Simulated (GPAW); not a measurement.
# Where the electrons go in NiS

NiS in the hexagonal space group P6₃/mmc, with a = 3.467 Å and c = 5.183 Å. The map shows the electron density less that of free, spherical, neutral atoms set at the same places, in a plane through a Ni atom and its nearest S neighbour. It comes from a PBE density from GPAW (a 450 eV cutoff and 6 × 6 × 4 k-points). The cell and the atoms were relaxed with PBE first. The run is spin-polarised and started ferromagnetic. Red marks more electrons than in the free atoms, blue fewer; grey discs hide the 0.65 Å about each nucleus in or near the plane.

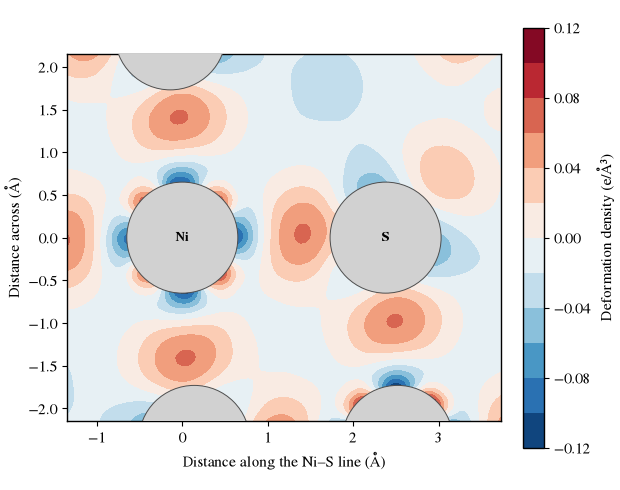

Ni and S are 2.38 Å apart. Along the line between them the deformation density peaks 0.96 Å from S, at 0.068 e/Å³; halfway it is 0.054 e/Å³. In the whole cell, more than half an ångström from the nuclei, the deformation density runs from −0.330 to 0.390 e/Å³.

Values given without a source come from calculations.

Cost of the run (GPAW, SCF and density, PBE, spin-polarised, NiS, 4 atoms, k-mesh 6×6×4, cutoff 450 eV): 36 s of wall time on 4 MPI ranks of Arm Neoverse N1, shared host.
